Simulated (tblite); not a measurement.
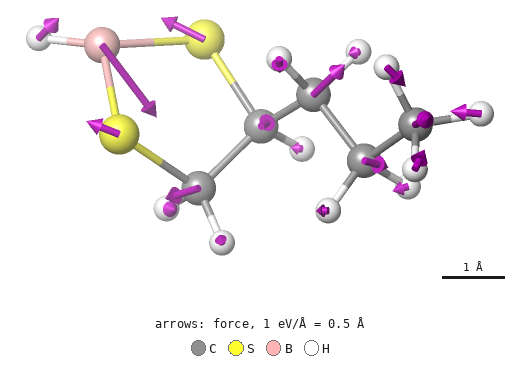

Starting geometry of C$_{5}$H$_{11}$BS$_{2}$ with the computed forces as purple arrows. A ball-and-stick model, seen at a tilt.

These are results of tblite, GFN2-xTB geometry optimisation, gas phase, not measurements. 

**Is this structure relaxed? If not, where do the atoms go?**

It isn't relaxed: the largest force vector, on the B atom, is 3.09 eV/Å. The final displacements follow the starting forces only in part (cosine between the two patterns 0.32). The atom that moves furthest after the best rigid fit is an H atom (0.86 Å). By element the largest moves are H 0.86 Å, S 0.49 Å, B 0.34 Å, C 0.15 Å. Near-neighbour distances that change, for instance: B–S 1.896 → 1.773 Å, C–C 1.483 → 1.527 Å, B–H 1.191 → 1.162 Å, C–H 1.120 → 1.091 Å. Among the angles between lasting bonds that change: S–B–S 101.8° → 115.7°, C–S–B 102.1° → 96.1°, S–C–H 113.3° → 107.4°. Among other motions, torsion angles change about C–C by about 40°, C–S by about 20°. The energy falls by 121.3 kJ/mol in 111 geometry steps.

The GFN2-xTB geometry optimisation behind this (19 atoms in its input) needed 1.5 s of wall time on one thread of Arm Neoverse N1, with a peak memory of 0.18 GiB. The host was shared, so the time is rough.
